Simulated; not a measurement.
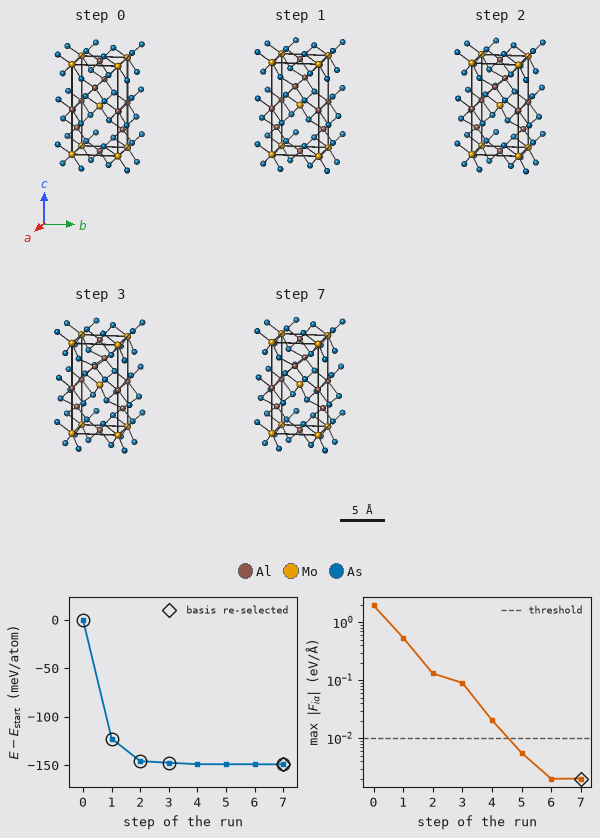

Frames of a relaxation of crystalline Al2MoAs4 (built on the Al2ZnS4-82 type type), marked on the history of the run. The picture is a ball-and-stick view of the conventional cell (2 times the calculation's cell), seen slightly off an axis. Lengths and directions refer to the drawn axes.

These are results of an electronic-structure code, DFT, PBEsol, plane waves, PAW, not measurements. (plane-wave cutoff 420 eV; k-point mesh 6 × 6 × 6; occupations fermi dirac; smearing width 0.03 eV; no spin polarisation; cell and atoms relaxed; force threshold 0.01 eV/Å; at most 120 steps)

What happens along the run?

Answer. The largest moves relative to the cell, 0.29 Å, are those of As atoms. Al and Mo stay in place. The drawn cell changes as follows: a = b 5.408 → 5.441 Å (+0.6 %), c 10.557 → 10.694 Å (+1.3 %); the volume changes by +2.5 %. Some distances before and after: Al–As 2.298 → 2.484 Å. Bond angles that change, for instance: Al–As–Al 110.3° → 100.3°, As–Al–As 112.5° → 122.2°, As–Mo–As 110.5° → 103.8°. The space group stays I-4 (No. 82). The energy falls by 149 meV per atom in 6 accepted moves (7 points after the start). The largest force component goes from 2 to 0.002 eV/Å. The pressure goes from 9.19 to 0.00 GPa. At 1 point the geometry stayed and the basis and grid were re-selected for the new cell (energy shift of 0.1 meV per atom at most each time). Energy changes below include the shifts from bases selected anew. From step 0 to 1: As atoms move most (0.11 Å), volume +6.4 %, energy −122 meV per atom. From step 1 to 2: As atoms move most (0.13 Å), volume −1.5 %, energy −23.2 meV per atom. From step 2 to 3: As atoms move most (0.12 Å), volume −4.0 %, energy −1.7 meV per atom. From step 3 to 7: As atoms move most (0.05 Å), volume +2.0 %, energy −1.6 meV per atom.

| step | E − E(0), meV/atom | largest force component, eV/Å | pressure, GPa | volume, Å³/atom | note |
| --- | --- | --- | --- | --- | --- |
| 0 | 0.00 | 1.9512 | 9.19 | 22.056 |  |
| 1 | -122.46 | 0.5424 | 2.38 | 23.460 |  |
| 2 | -145.70 | 0.1307 | 0.29 | 23.110 |  |
| 3 | -147.39 | 0.0902 | 0.27 | 22.179 |  |
| 4 | -148.86 | 0.0205 | -0.03 | 22.698 |  |
| 5 | -148.93 | 0.0056 | 0.03 | 22.622 |  |
| 6 | -148.94 | 0.0020 | -0.01 | 22.614 |  |
| 7 | -149.03 | 0.0020 | 0.00 | 22.614 | same geometry, new basis |

The PBEsol relaxation behind this (7 atoms in its input) took 60 s on 4 threads of Arm Neoverse V1, with a peak memory of 0.63 GiB. Launch command: `dft run input.yaml --threads 4 --pin off --max-ram 4608MiB --backend cpu --events-out ev --progress --plain --runs-dir out`. The host was shared, so the time is rough. The program was a development build.
